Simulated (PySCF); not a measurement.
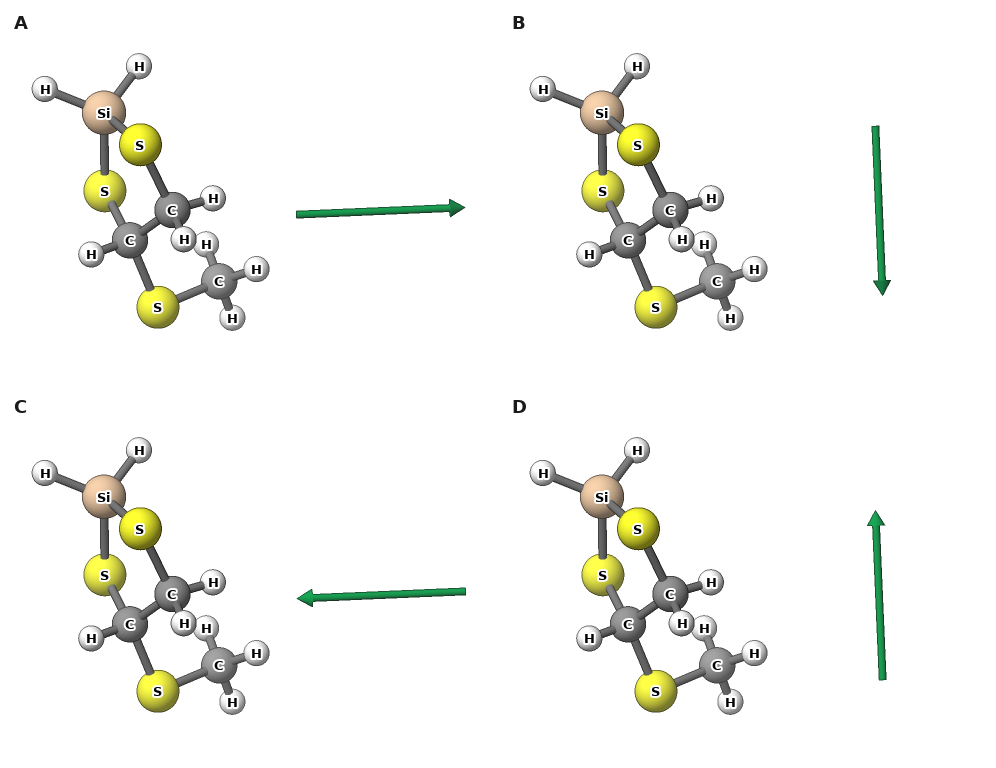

The same molecule four times, each with an arrow. Computed geometry: PBE0-D3(BJ)/def2-SVP optimisation. No frequency run is at hand to confirm it as a minimum. Method: B3LYP/def2-SVPD in chloroform (IEF-PCM) (PySCF 2.14.0).

Which arrow points along the dipole moment, from the negative to the positive end?

Answer. A. The dipole moment is 1.86 D.

Cost: the TDDFT B3LYP/def2-SVPD run behind this (15 atoms in its input) took 55 s (wall time) on one thread of Arm Neoverse V1, with a peak memory of 1.2 GiB. The host was shared with other jobs, which can slow a run.
